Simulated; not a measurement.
## Atomic calculation, with input and output: Nb⁵⁺

System: the Nb⁵⁺ ion in the configuration [Kr].
Method: scalar-relativistic Kohn-Sham, LB94 model potential, spin-unpolarised, spherical densities, finite nucleus (the in-house radial solver).

**The input**
```
Z 41
configuration [Kr] 5s0 4d0 5p0 4f0
relativity scalar-relativistic
functional lda,pw
spin unpolarised
nucleus finite rms 4.324 fm
c 137.035999084
```

Energies in input and log are in hartree, lengths in bohr (the nuclear radius in fm).

Hardware: 1 CPU thread, shared host.

**Log**
```
1s      1   2.0000        -697.90614106
2s      1   2.0000        -100.37332596
2p      1   6.0000         -90.06809038
3s      1   2.0000         -19.06401214
3p      1   6.0000         -15.68462060
3d      1  10.0000         -10.14855636
4s      1   2.0000          -4.69461740
4p      1   6.0000          -3.77158647
5s      1   0.0000          -1.98733499
4d      1   0.0000          -2.43453686
5p      1   0.0000          -1.68973328
4f      1   0.0000          -1.33532222
Etot None
Ekin 3942.2892252621714
Encl -9123.296700035946
Eh 1483.2951583381473
Exc None
err 4.388257073802555e-09
it 14
```

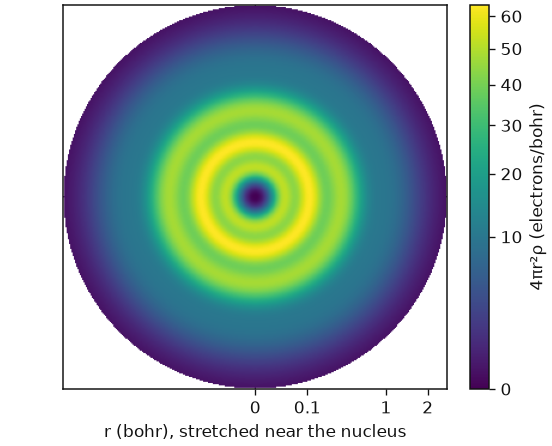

**Figure 1.** The radial density 4πr²ρ as a disc about the nucleus, with the radius drawn as r to the power 0.4. There are 3 maxima, at r = 0.0254, 0.112 and 0.354 bohr, parted by minima at 0.0510 and 0.228 bohr, inside which lie 2.0 and 11.1 electrons. The configuration has 4 principal shells, so not every shell has a maximum of its own.

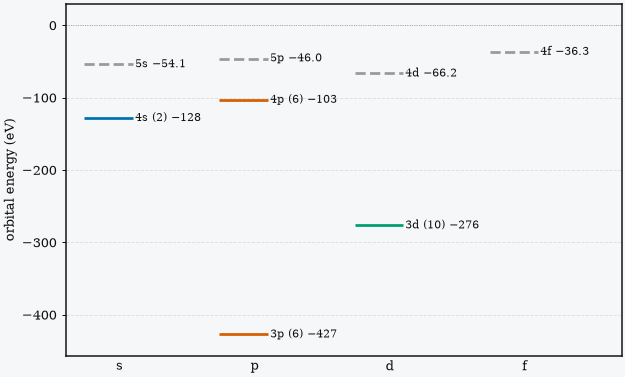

**Figure 2.** The outer levels are drawn (occupations in brackets, empty levels dashed). The highest occupied level is 4p at −102.6 eV. From the top down the occupied levels run 4p (−102.6 eV), 4s (−127.7 eV), 3d (−276.2 eV), 3p (−426.8 eV). The lowest empty level drawn is 4d at −66.2 eV.

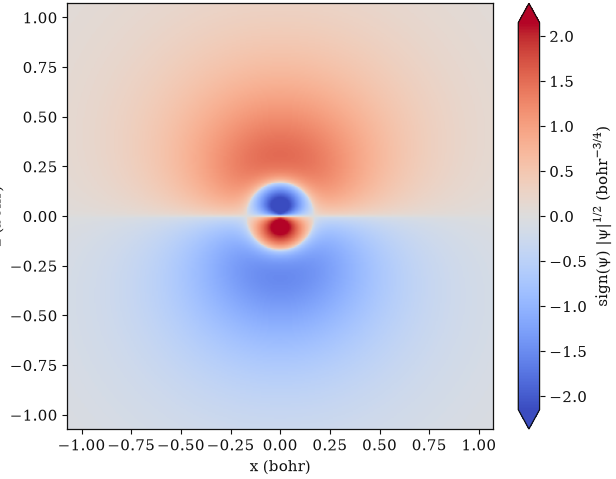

**Figure 3.** The 3p(z) orbital. The radial function comes from the spherical calculation and is multiplied by a real spherical harmonic; the overall sign is chosen so that the largest lobe of P(r) is positive; at the scalar-relativistic level it is the large component. In the xz plane through the nucleus, the colour gives the signed square root of ψ. It has the nodal plane xy and 1 radial node, at r = 0.171 bohr. The outermost maximum of P² lies at 0.390 bohr, ⟨r⟩ = 0.445 bohr, 90 % of the charge lies within 0.673 bohr, and the eigenvalue is −426.8 eV, with 6 electrons in the shell.

**Summary**

| quantity | value |
| --- | --- |
| outcome | converged |
| kinetic energy | 3942.2892 hartree |
| electron–nucleus energy | −9123.2967 hartree |
| Hartree energy | 1483.2952 hartree |
| radius at density 0.001 e/bohr³ | 2.73 bohr |
| SCF iterations | 14 |
| wall time | 2.8 s |
